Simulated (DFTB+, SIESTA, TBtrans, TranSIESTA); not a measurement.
# Pt chain with an H atom on top of one atom (relaxed at zero bias, lead layers held): electron transport, part 3 of 5

A study of how the conductance of Pt chain with an H atom on top of one atom (relaxed at zero bias, lead layers held) changes with the level of theory. The current runs along the third cell vector; the first and last atoms are layers of the leads.

SIESTA 5.4.2, TranSIESTA 5.4.2, TBtrans 5.4.2, DFTB+ 25.1 and DFTB+ 25.1, with a numpy script; PBE, numerical atomic orbitals (DZP), PseudoDojo norm-conserving files converted to PSML; other levels are named step by step (the session's first sound run).

So far, transmission at the Fermi level: step 5 (T(E) at 0 V, case PBE, DZP) 3.10. Also open channels of the lead: step 5 4.00.

### 6. Self-consistent junction under bias, bias 0.25 V

This step: PBE, numerical atomic orbitals (DZP), PseudoDojo norm-conserving files converted to PSML; open system by non-equilibrium Green functions (TranSIESTA 5.4.2).

The lower lead's level is set to +0.125 eV and the upper one's to -0.125 eV. The run starts from the density of the voltage before, since a large jump in bias often fails to converge.

DEV.fdf reads:

```
SystemLabel DEV
NumberOfAtoms 14
NumberOfSpecies 2
%block ChemicalSpeciesLabel
  1 78 Pt
  2 1 H
%endblock ChemicalSpeciesLabel
LatticeConstant 1.0 Ang
%block LatticeVectors
  9.000000 0.000000 0.000000
  0.000000 9.000000 0.000000
  0.000000 0.000000 31.200000
%endblock LatticeVectors
AtomicCoordinatesFormat Ang
%block AtomicCoordinatesAndAtomicSpecies
  4.500000 4.500000 1.200000 1
  4.500000 4.500000 3.600000 1
  4.500000 4.500000 6.000000 1
  4.500000 4.500000 8.400000 1
  4.511439 4.500000 10.771770 1
  4.458494 4.500000 13.144866 1
  4.434070 4.500000 15.599934 1
  5.958255 4.500000 15.599958 2
  4.458499 4.500000 18.055053 1
  4.511431 4.500000 20.428215 1
  4.500000 4.500000 22.800000 1
  4.500000 4.500000 25.200000 1
  4.500000 4.500000 27.600000 1
  4.500000 4.500000 30.000000 1
%endblock AtomicCoordinatesAndAtomicSpecies
XC.Functional GGA
XC.Authors PBE
PAO.BasisSize DZP
PAO.EnergyShift 0.01 Ry
PAO.SplitNorm 0.15
Mesh.Cutoff 300 Ry
ElectronicTemperature 300 K
Spin non-polarized
MaxSCFIterations 120
SCF.MustConverge true
SCF.DM.Tolerance 0.002
SCF.H.Tolerance 0.03 eV
TS.SCF.DM.Tolerance 0.0001
TS.SCF.H.Tolerance 3.675e-04 Ry
SCF.Mixer.Method Pulay
SCF.Mixer.Weight 0.1
SCF.Mixer.History 4
WriteMullikenPop 1
%block kgrid.MonkhorstPack
  1 0 0 0.0
  0 1 0 0.0
  0 0 5 0.0
%endblock kgrid.MonkhorstPack
%block TS.Elecs
  Left
  Right
%endblock TS.Elecs
%block TS.Elec.Left
  HS ELEC.TSHS
  DM-init bulk
  chemical-potential Left
  semi-inf-direction -A3
  electrode-position 1
  bulk true
  Eta 0.0001 eV
  Out-of-core true
  tbt.Out-of-core false
%endblock TS.Elec.Left
%block TS.Elec.Right
  HS ELEC.TSHS
  DM-init bulk
  chemical-potential Right
  semi-inf-direction +A3
  electrode-position end -1
  bulk true
  Eta 0.0001 eV
  Out-of-core true
  tbt.Out-of-core false
%endblock TS.Elec.Right
%block TS.ChemPots
  Left
  Right
%endblock TS.ChemPots
%block TS.ChemPot.Left
  mu V/2
  contour.eq
    begin
      C-Left
      T-Left
    end
%endblock TS.ChemPot.Left
%block TS.Contour.C-Left
  part circle
  from -120.0 eV + V/2 to -10 kT + V/2
  points 40
  method g-legendre
%endblock TS.Contour.C-Left
%block TS.Contour.T-Left
  part tail
  from prev to inf
  points 10
  method g-fermi
%endblock TS.Contour.T-Left
%block TS.ChemPot.Right
  mu -V/2
  contour.eq
    begin
      C-Right
      T-Right
    end
%endblock TS.ChemPot.Right
%block TS.Contour.C-Right
  part circle
  from -120.0 eV - V/2 to -10 kT - V/2
  points 40
  method g-legendre
%endblock TS.Contour.C-Right
%block TS.Contour.T-Right
  part tail
  from prev to inf
  points 10
  method g-fermi
%endblock TS.Contour.T-Right
TS.Elecs.Neglect.Principal true
TS.Contours.Eq.Pole 2.5 eV
%block TS.Contours.nEq
  neq
%endblock TS.Contours.nEq
%block TS.Contour.nEq.neq
  part line
  from -|V|/2 - 5 kT to |V|/2 + 5 kT
  delta 0.02 eV
  method mid-rule
%endblock TS.Contour.nEq.neq
SaveElectrostaticPotential true
DM.UseSaveDM true
SolutionMethod transiesta
TS.Voltage 0.25 eV
TS.SCF.dQ.Converge false
TS.Contours.nEq.Eta 0.005 eV
```

On the command line:

```bash
$ OMP_NUM_THREADS=1 mpirun -n 2 siesta DEV.fdf > dzp.scf0.25.out
```

Output:

```text
[set-up: chosen lines alone; mixer, timer, moment and ruler lines and repeats of a warning are left out throughout]
                           *  WELCOME TO SIESTA  *
reinit: Reading from file DEV.fdf
reinit: System Label: DEV
Semicore shell(s) with  8 electrons included in the valence for Pt
# WARNING: This information might be incomplete!
siesta: System type = chain
initatomlists: Number of atoms, orbitals, and projectors:     14   252   421
redata: Spin configuration                          = none
redata: Mesh Cutoff                                 =   300.0000 Ry
redata: Max. number of SCF Iter                     =      120
Total number of electrons:   235.000000
siesta: k-grid: Number of k-points = 3
ts: Voltage                                         =    0.2500 Volts
ts: Electronic temperature                          =  300.000000 K
ts: Solution method                                 =    BTD
ts:           >> Electrodes <<
ts: >> Left
ts:   Semi-infinite direction for electrode         = negative wrt. E3
ts:   Chemical shift                                =    0.125000 eV
ts:   Electronic temperature                        =  300.000000 K
ts:   Bulk H, S in electrode region                 =    T
ts: >> Right
ts:   Semi-infinite direction for electrode         = positive wrt. E3
ts:   Chemical shift                                =   -0.125000 eV
ts:   Electronic temperature                        =  300.000000 K
ts:   Bulk H, S in electrode region                 =    T
ts:            >> Residual contour <<
ts:    Number of poles                              =   16
ts:    Number of poles                              =   16
ts:          >> Equilibrium contour <<
ts:         >> non-Equilibrium contour <<
 Left principal cell is perfect!
 Right principal cell is perfect!
Attempting to read DM, EDM from TSDE file... Succeeded...
                     *  WELCOME TO TRANSIESTA  *
InitMesh: MESH = 96 x 96 x 360 = 3317760
InitMesh: Mesh cutoff (required, used) =   300.000   314.456 Ry
[...]
transiesta: Charge distribution, target =    235.00000
Total charge                  [Q]  :    235.00750
Device                        [D]  :     90.28982
Left                          [E1] :    71.23929
Left                 / device [C1] :     0.73919
Right                         [E2] :    71.23929
Right                / device [C2] :     0.73921
Other                         [O]  :      0.76071
Excess charge                [dQ]  :  7.50189E-03
ts-q:         D        E1        C1        E2        C2         dQ
ts-q:    90.312    71.239     0.744    71.239     0.713  0.904E-02
[...]
iscf     Eharris(eV)        E_KS(eV)     FreeEng(eV)     dDmax    Ef(eV) dHmax(eV)
ts-scf:    1   -56020.392388   -56020.948292   -56020.948292  0.070602 -5.208016  1.736793
ts-q:    90.318    71.239     0.754    71.239     0.724  0.345E-01
ts-scf:    2   -56016.348695   -56019.920702   -56019.920702  0.140690 -5.208016  4.976491
ts-q:    90.249    71.239     0.745    71.239     0.723 -0.445E-01
ts-scf:    3   -56020.350371   -56020.902077   -56020.902077  0.099977 -5.208016  0.444044
ts-q:    90.326    71.239     0.744    71.239     0.724  0.336E-01
ts-scf:    4   -56021.861140   -56021.386662   -56021.386662  0.010327 -5.208016  0.369977
ts-q:    90.294    71.239     0.742    71.239     0.727  0.220E-02
ts-scf:    5   -56021.108999   -56021.251062   -56021.251062  0.005535 -5.208016  0.114012
ts-q:    90.296    71.239     0.741    71.239     0.729  0.476E-02
ts-scf:    6   -56021.308033   -56021.279388   -56021.279388  0.002794 -5.208016  0.055896
ts-q:    90.298    71.239     0.740    71.239     0.731  0.792E-02
ts-scf:    7   -56021.361672   -56021.320343   -56021.320343  0.002483 -5.208016  0.054226
ts-q:    90.297    71.239     0.740    71.239     0.730  0.671E-02
ts-scf:    8   -56021.288877   -56021.304928   -56021.304928  0.001153 -5.208016  0.012730
ts-q:    90.295    71.239     0.740    71.239     0.730  0.496E-02
ts-scf:    9   -56021.283586   -56021.294331   -56021.294331  0.000759 -5.208016  0.018948
ts-q:    90.297    71.239     0.740    71.239     0.730  0.676E-02
ts-scf:   10   -56021.315536   -56021.304843   -56021.304843  0.000239 -5.208016  0.007170
ts-q:    90.297    71.239     0.740    71.239     0.730  0.660E-02
ts-scf:   11   -56021.302006   -56021.303423   -56021.303423  0.000695 -5.208016  0.006608
ts-q:    90.297    71.239     0.740    71.239     0.730  0.635E-02
ts-scf:   12   -56021.297442   -56021.300464   -56021.300464  0.000193 -5.208016  0.006777
ts-q:    90.297    71.239     0.740    71.239     0.730  0.663E-02
ts-scf:   13   -56021.297939   -56021.299174   -56021.299174  0.001350 -5.208016  0.002829
ts-q:    90.297    71.239     0.740    71.239     0.730  0.689E-02
ts-scf:   14   -56021.300957   -56021.300057   -56021.300057  0.000333 -5.208016  0.002932
ts-q:    90.297    71.239     0.740    71.239     0.730  0.625E-02
ts-scf:   15   -56021.292805   -56021.296464   -56021.296464  0.000172 -5.208016  0.004842
ts-q:    90.297    71.239     0.740    71.239     0.730  0.662E-02
ts-scf:   16   -56021.299771   -56021.298101   -56021.298101  0.000123 -5.208016  0.001342
ts-q:    90.297    71.239     0.740    71.239     0.730  0.665E-02
ts-scf:   17   -56021.298638   -56021.298365   -56021.298365  0.000026 -5.208016  0.000761
SCF Convergence by DM+H criterion
max |DM_out - DM_in|         :     0.0000261265
max |H_out - H_in|      (eV) :     0.0007608155
     Q(TS) - Q(dev)          :     0.0066488525
SCF cycle converged after 17 iterations
[...]
siesta: E_KS(eV) =           -46151.1911
[...]
Max    3.320389    constrained
[...]
Max    3.320389    constrained
[...]
transiesta: Charge distribution, target =    235.00000
Total charge                  [Q]  :    235.00665
Device                        [D]  :     90.29712
Left                          [E1] :    71.23929
Left                 / device [C1] :     0.74027
Right                         [E2] :    71.23929
Right                / device [C2] :     0.72998
Other                         [O]  :      0.76071
Excess charge                [dQ]  :  6.64885E-03
[...]
siesta: Final energy (eV):
siesta:  Band Struct. =   -8010.608890
siesta:       Kinetic =   13247.087441
siesta:       Hartree =   33686.292992
siesta:         Edftu =       0.000000
siesta:       Eso     =       0.000000
siesta:    Ext. field =       0.000000
siesta:         Exch. =   -7899.442575
siesta:         Corr. =    -492.419420
siesta:     Bulk bias =       0.000000
siesta:   Exch.-corr. =   -8391.861995
siesta:  Ion-electron =  -82626.632821
siesta:       Ion-ion =   -2066.076731
siesta:       Ekinion =       0.000000
siesta: D3 dispersion =       0.000000
siesta:         Total =  -46151.191114
ts:         E-dN  =       1.823671
ts:     Band Stru =   -3106.266770
ts:       Kinetic =    5107.398498
ts:      Ion-elec =  -84357.051129
ts:         Total =  -56021.298365
siesta:         Fermi =      -5.208016
siesta: Atomic forces (eV/Ang):
siesta:      1    0.000001    0.000000   -0.096292
siesta:      2    0.000004    0.000000    0.004175
siesta:      3    0.009877   -0.000000    0.302367
siesta:      4   -0.076634    0.000000    2.693384
siesta:      5    0.042632    0.000000   -3.320389
siesta:      6    0.048221    0.000000   -0.097158
siesta:      7   -0.030114    0.000000    0.037032
siesta:      8   -0.003274    0.000000    0.011850
siesta:      9   -0.000265    0.000000    0.160625
siesta:     10    0.118874    0.000000    2.466722
siesta:     11   -0.119916    0.000000   -1.948232
siesta:     12    0.011146    0.000000   -0.190997
siesta:     13    0.000005   -0.000000    0.004745
siesta:     14    0.000001    0.000000   -0.111049
siesta: ----------------------------------------
siesta:    Tot    0.000556    0.000000   -0.083217
[...]
WARNING: BASIS_ENTHALPY and BASIS_HARRIS_ENTHALPY files are deprecated. They will be removed in future releases.
[...]
Mulliken Atomic Populations:
Atom #   charge [q] valence [e]  Species
     1    -0.000000   18.000000  Pt
     2    -0.000000   18.000000  Pt
     3    -0.001778   18.001778  Pt
     4     0.012001   17.987999  Pt
     5    -0.014164   18.014164  Pt
     6    -0.032497   18.032497  Pt
     7     0.296177   17.703823  Pt
     8    -0.246174    1.246174  H
     9    -0.013836   18.013836  Pt
    10    -0.021746   18.021746  Pt
    11     0.016664   17.983336  Pt
    12    -0.001296   18.001296  Pt
    13     0.000000   18.000000  Pt
    14     0.000000   18.000000  Pt
--------------------
 Total    -0.006649
[...]
dhscf: Vacuum level (max, mean) =    0.279547    0.100887 eV
[...]
Job completed
Job completed
```

Elapsed: 25 s, on 2 MPI ranks of Intel Xeon 6975P-C (Granite Rapids), shared host; peak memory 0.79 GiB.

This step gave:

```yaml
excess_charge_of_the_open_region: 0.00665 e
```

Electrostatic, mean over the points within 1.5 Å of the atoms' projections. The potential energy less that at 0 V, bias 0.25 V by z:

```
z (Å)  potential energy less that at 0 V, bias 0.25 V (eV)
    0                                                0.125
    2                                                0.117
    4                                                0.109
    6                                                0.102
    8                                                0.101
   10                                               0.0854
   12                                               0.0429
   14                                               0.0372
   16                                             -0.00100
   18                                              -0.0877
   20                                              -0.0304
   22                                               -0.110
   24                                               -0.107
   26                                               -0.108
   28                                               -0.114
   30                                               -0.121
```

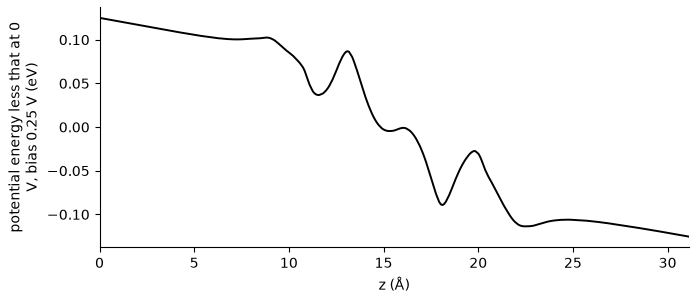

Potential energy less that at 0 V, bias 0.25 V against z.

The open region is not held to a fixed charge; it ends 0.0066 electron over neutrality, which is small. Over a third of the bias falls in the electrode layers or within 2 Å of them; a longer scattering region was not tried.

### 7. Transmission and current under bias, bias 0.25 V

This step: PBE, numerical atomic orbitals (DZP), PseudoDojo norm-conserving files converted to PSML; open system by non-equilibrium Green functions (TBtrans 5.4.2).

The transmission is formed anew from the Hamiltonian under bias, and the current is its integral weighted by the difference of the leads' Fermi functions.

TBT.fdf reads:

```
TS.Voltage 0.25 eV
%block TBT.k
  1 0 0 0.0
  0 1 0 0.0
  0 0 1 0.0
%endblock TBT.k
%block TBT.Contour.line
  from -2.0125 eV to 2.0125 eV
  delta 0.025 eV
  method mid-rule
%endblock TBT.Contour.line
TBT.T.Bulk true
TBT.DOS.Gf true
TBT.T.Eig 3
TBT.Elecs.Eta 0.0001 eV
TBT.DOS.A true
TBT.Current.Orb true
%include DEV.fdf
```

On the command line:

```bash
$ OMP_NUM_THREADS=1 mpirun -n 2 tbtrans TBT.fdf > dzp.tbt0.25.out
```

Output:

```text
[set-up: chosen lines alone; mixer, timer, moment and ruler lines and repeats of a warning are left out throughout]
                           *  WELCOME TO TBtrans  *
reinit: Reading from file TBT.fdf
reinit: System Label: DEV
tbt: Number of transport k-points = 1
tbt: Electronic temperature (reference)             =  300.0000 K
tbt: Voltage                                        =    0.2500 Volts
tbt:           >> Electrodes <<
tbt: >> Left
tbt:   Chemical shift                               =    0.125000 eV
tbt:   Electronic temperature                       =  300.000000 K
tbt:   Electrode self-energy imaginary Eta          =  0.1000E-03 eV
tbt: >> Right
tbt:   Chemical shift                               =   -0.125000 eV
tbt:   Electronic temperature                       =  300.000000 K
tbt:   Electrode self-energy imaginary Eta          =  0.1000E-03 eV
ts:              >> TBtrans contour <<
 Left principal cell is perfect!
 Right principal cell is perfect!
Region (6): [A]-device
  [ 5 -- 10 ]
  [ 1 -- 4 ]
  [ 5 -- 6 ]
  [ 11 -- 14 ]
  [ 9 -- 10 ]
Region (3): [TRI] device region
tbt: [memory] sum of electrode and sparse: 1.120 MB
tbt: Estimated file size of DEV.TBT.nc: 4.916 MB
[...]
Currents (ensure entire Fermi function window):
Left -> Right, V [V] / I [A]: 0.250000     V / 0.302265E-04 A
Left -> Right, V [V] / P [W]: 0.250000     V / -.380045E-05 W
```

Elapsed: 3.2 s, on 2 MPI ranks; peak memory 0.19 GiB.

Numbers from this step:

- transmission at the Fermi level: 3.112
- current: 6.05e-5 A, both spins

One spin; bias 0.25 V. The transmission by energy, zero at the mean Fermi level:

```
energy (eV)  transmission
     -2.000          2.65
     -1.800          2.69
     -1.600          2.73
     -1.400          3.69
     -1.325          3.73
     -1.200          3.62
     -1.025          3.61
     -1.000          3.53
     -0.800          3.39
     -0.600          3.38
     -0.400          3.62
     -0.350          3.97
     -0.200          3.23
      0.000          3.11
      0.200          3.00
      0.400          2.76
      0.600          2.37
      0.800         0.975
      1.000         0.982
      1.200         0.986
      1.400         0.988
      1.600         0.988
      1.800         0.982
      2.000         0.960
```

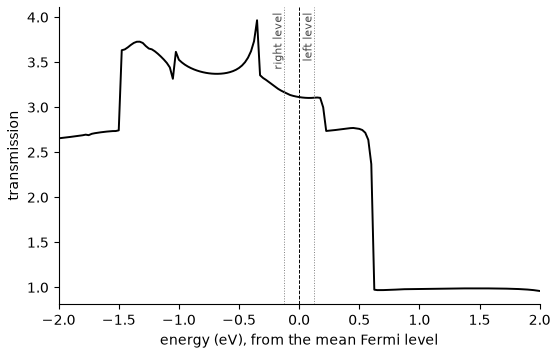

Transmission, plotted against energy.

The current is 60.5 μA for both spins, so I/V is 3.12 G0. TBtrans prints one spin, half of that. By hand: Landauer's sum over the window from -0.125 to 0.125 eV: T at five even points is 3.17, 3.13, 3.11, 3.10, 3.10, Simpson's rule gives a mean of 3.12, and I ≈ 77.48 µS × 3.12 × 0.25 V = 60.4 μA, with sharp Fermi edges.

### 8. Self-consistent junction under bias, bias 0.5 V

This step: PBE, numerical atomic orbitals (DZP), PseudoDojo norm-conserving files converted to PSML; open system by non-equilibrium Green functions (TranSIESTA 5.4.2).

The bias moves on to 0.5 V from the last converged density.

Changes to DEV.fdf since step 6:

```diff
@@ -137,3 +137,3 @@
 SolutionMethod transiesta
-TS.Voltage 0.25 eV
+TS.Voltage 0.5 eV
 TS.SCF.dQ.Converge false
```

On the command line:

```bash
$ OMP_NUM_THREADS=1 mpirun -n 2 siesta DEV.fdf > dzp.scf0.5.out
```

Output:

```text
[...]
initatomlists: Number of atoms, orbitals, and projectors:     14   252   421
siesta: k-grid: Number of k-points = 3
ts: Voltage                                         =    0.5000 Volts
Attempting to read DM, EDM from TSDE file... Succeeded...
InitMesh: MESH = 96 x 96 x 360 = 3317760
[...]
iscf     Eharris(eV)        E_KS(eV)     FreeEng(eV)     dDmax    Ef(eV) dHmax(eV)
[...]
ts-scf:   18   -56021.458900   -56021.462467   -56021.462467  0.001229 -5.208016  0.003916
ts-q:    90.363    71.239     0.735    71.239     0.669  0.623E-02
[...]
ts-q:    90.362    71.239     0.735    71.239     0.669  0.571E-02
ts-scf:   21   -56021.463467   -56021.464419   -56021.464419  0.000072 -5.208016  0.002916
[...]
SCF Convergence by DM+H criterion
max |DM_out - DM_in|         :     0.0000719768
max |H_out - H_in|      (eV) :     0.0029159286
     Q(TS) - Q(dev)          :     0.0057137533
SCF cycle converged after 21 iterations
Total charge                  [Q]  :    235.00571
Excess charge                [dQ]  :  5.71375E-03
siesta:         Total =  -46151.357168
siesta:         Fermi =      -5.208016
dhscf: Vacuum level (max, mean) =    0.404522    0.118861 eV
Job completed
```

Run time: 30 s. Hardware: 2 MPI ranks; peak memory 0.8 GiB.

Numbers from this step:

```
excess charge of the open region : 0.00571 e
```

The potential energy less that at 0 V, bias 0.5 V oscillates, so the rows of the table below give means over windows of 2.5 Å about each position, cut where the curve ends. Its maxima inside the range that stand out by 2 % of the span (Å: eV): 13.2: 0.181, 15.7: 0.0293, 20.4: 0.150, 26.1: -0.224. Its minima: 11.8: 0.0913, 15.1: 0.0132, 18.5: -0.0802, 22.8: -0.300.

Electrostatic, mean over the points within 1.5 Å of the atoms' projections. Potential energy less that at 0 V, bias 0.5 V against z; means over each step:

```
z (Å)  potential energy less that at 0 V, bias 0.5 V (eV)
  0.0                                               0.245
  2.5                                               0.231
  5.0                                               0.213
  7.5                                               0.200
 10.0                                               0.174
 12.5                                               0.132
 15.0                                              0.0424
 17.5                                             -0.0334
 20.0                                              0.0402
 22.5                                              -0.256
 25.0                                              -0.232
 27.5                                              -0.229
 30.0                                              -0.243
```

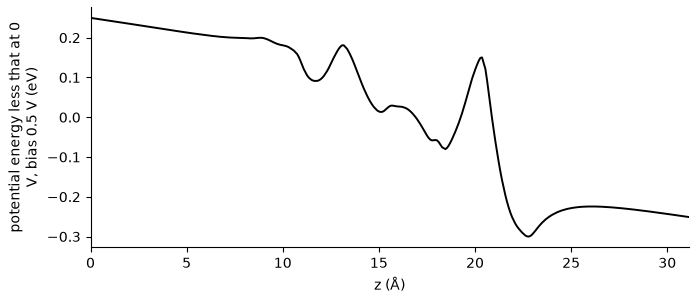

Potential energy less that at 0 V, bias 0.5 V against z.

The open region is not held to a fixed charge; it ends 0.0057 electron over neutrality, which is small. Over a third of the bias falls in the electrode layers or within 2 Å of them; a longer scattering region was not tried.

[end of part 3 of 5]

[Logs are printed without paths, hosts, clocks, repeated set-up lines and the standing remarks that a program may print on its own settings, such as how far it seeks lower states.]

[Hosts, paths, dates, database ids (printed as entryN), source tags and the programs' standing remarks are cut or masked in the printed files.]

[The hand estimate by Mott's formula is printed only where it lies within 25 % of the full integral.]
